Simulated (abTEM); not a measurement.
# LiO₂: tilting the beam through the 200 reflection

LiO₂ (space group Fm3̄m, No. 225); a = 4.674 Å. A beam of 200 keV electrons is tilted in steps through the Bragg condition of 200 (1.0 on the axis, a tilt of 5.37 mrad), in a multislice simulation (abTEM) with the atoms at rest. It is also turned 55 mrad off the zone axis [001], so that at the Bragg condition 97 % or more of the intensity stays in the row of reflections through the direct beam and 200.

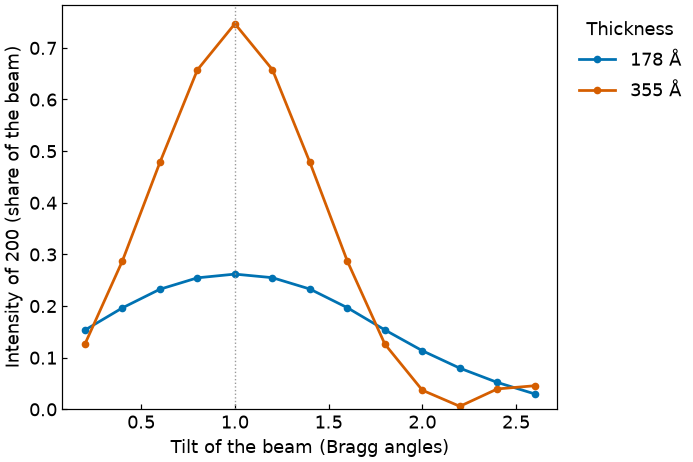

Behind 178 Å the curve is a single broad hump of 26 %. Behind 355 Å the highest value shown is 75 %, at the Bragg condition. The structure is taken as given: this run doesn't tell whether it is the form that the compound takes at room conditions.

The run (abTEM, rocking curves, LiO2) took 17 s on 1 thread of Arm Neoverse V2, shared host.
